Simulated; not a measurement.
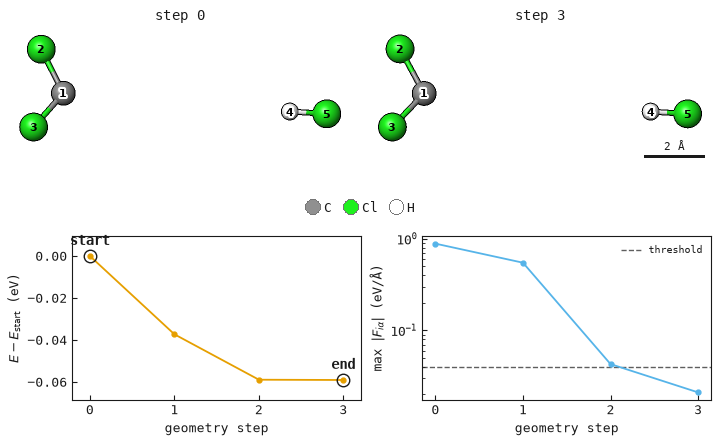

First and last geometry of a constrained relaxation of CHCl3, with the history of the run. The picture is a ball-and-stick view, seen at a tilt.

The reaction that was planned forms C1–H4, C1–Cl5 and breaks H4–Cl5 (atoms numbered from 1 in input order).

These are results of RKS PBE0-D4/def2-SVP, not measurements. Settings: held fixed: the distance between atoms 1 (C) and 4 (H), the distance between atoms 1 (C) and 5 (Cl), the distance between atoms 4 (H) and 5 (Cl), counting from 1; force threshold 0.04 eV/Å; at most 150 steps.

Question: Read the history and describe the run.

Answer: It converged. After 3 geometry steps the energy has fallen by 0.059 eV. Largest force component left free by the constraints: 0.88 eV/Å at the start, 0.021 eV/Å at the end. The largest moves after the best rigid fit, 0.044 Å, are those of Cl2 and Cl3. Largest moves by element: Cl 0.044 Å, C 0.029 Å, H 0.029 Å. Near-neighbour distances that change, for instance: C1–Cl2 1.672 → 1.719 Å. Among the angles between lasting bonds that change: Cl2–C1–Cl3 112.9° → 109.1°. Cost: 5 s on 2 threads of Arm Neoverse V1, with other jobs on the host.

```json
{"step": "0", "E − E(0), eV": "0.0000", "largest force component, eV/Å": "0.8835"}
{"step": "1", "E − E(0), eV": "-0.0373", "largest force component, eV/Å": "0.5470"}
{"step": "2", "E − E(0), eV": "-0.0589", "largest force component, eV/Å": "0.0428"}
{"step": "3", "E − E(0), eV": "-0.0590", "largest force component, eV/Å": "0.0210"}
```

Limits of the set-up: the start holds two separate molecules, 7.9 Å apart at their closest, whose relative position is a soft coordinate.
